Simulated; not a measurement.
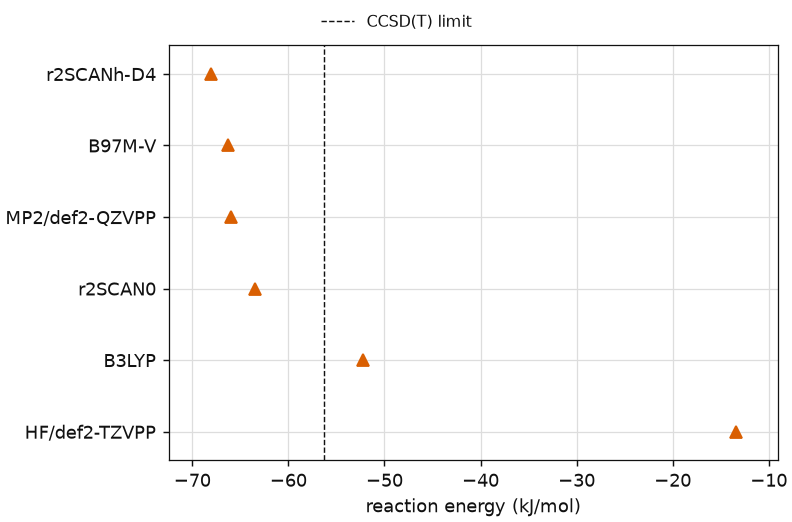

Electronic reaction energy of Si₂H₅O₂F (O[Si](O)(F)[SiH3]) + Cl ([Cl]) [doublet] → Si₂H₄O₂F (O[Si](O)(F)[SiH2]) [doublet] + HCl (Cl) (SMILES in brackets) at several levels (functionals in def2-TZVPP unless a basis is named), isolated molecules at PBE0-D4 triple-zeta geometries, minima by their frequencies, no zero-point or thermal terms. The line is frozen-core CCSD(T) at the basis limit (MP2 extrapolated from triple and quadruple zeta, plus CCSD(T) less MP2 in a smaller set). No dispersion term is added to r2SCAN0 and B3LYP. The distance of MP2/def2-QZVPP to the limit includes basis error. The limit lies 5.0 kJ/mol from CCSD(T)/def2-TZVPP, so the line itself is uncertain by a part of that.

What range do the values span, the line included?

Answer. From −68.1 kJ/mol (r2SCANh-D4) to −13.4 kJ/mol (HF/def2-TZVPP).

What do zero-point energy and temperature add?

Answer. Zero-point change −6.5 kJ/mol; at 298.15 K and 1 bar the CCSD(T) limit plus thermal terms gives an enthalpy of reaction of −60.7 and a free energy of −67.1 kJ/mol (harmonic PBE0-D4 modes, ideal gas).
